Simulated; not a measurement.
# States layer by layer in Si/Co(0001)

The density of states of Si/Co(0001), projected onto the atoms of each layer (PBE, 6 × 6 k-points in the plane). Symbols along the top name the layers, the dashed line is the Fermi level. The brightest or darkest 1 % of values share one colour.

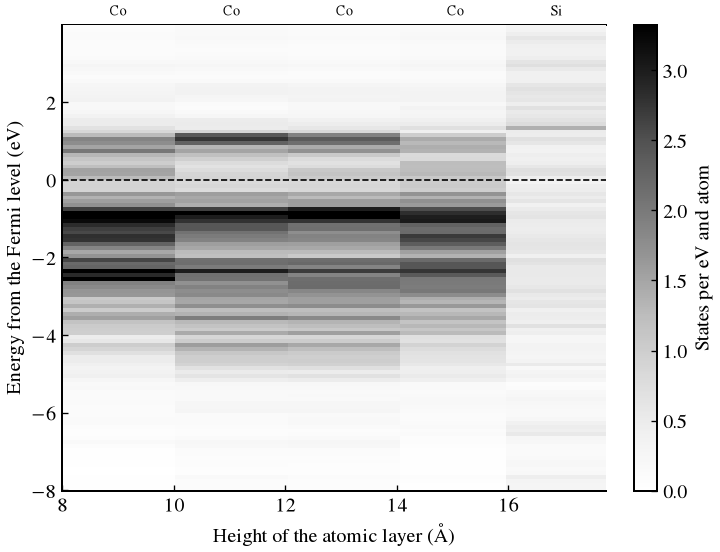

Within 1 eV of the Fermi level the Co layer at 9.0 Å has the most states, 1.65 per eV and atom, and the Si layer at 16.9 Å the fewest, 0.51. There is one Si atom to 10.9 Å² of surface. Si sits on the upper face alone, in fcc hollows; whether it would rather sit elsewhere isn't told here. The lower face is bare.

Unless a measurement is named, the values are calculated.

Run time: 14 min on 4 threads of Arm Neoverse V1, shared host (relaxation of atoms and DOS, PBE, spin-polarised, Co8Si, 18 atoms, k-mesh 6×6×1, cutoff 420 eV).
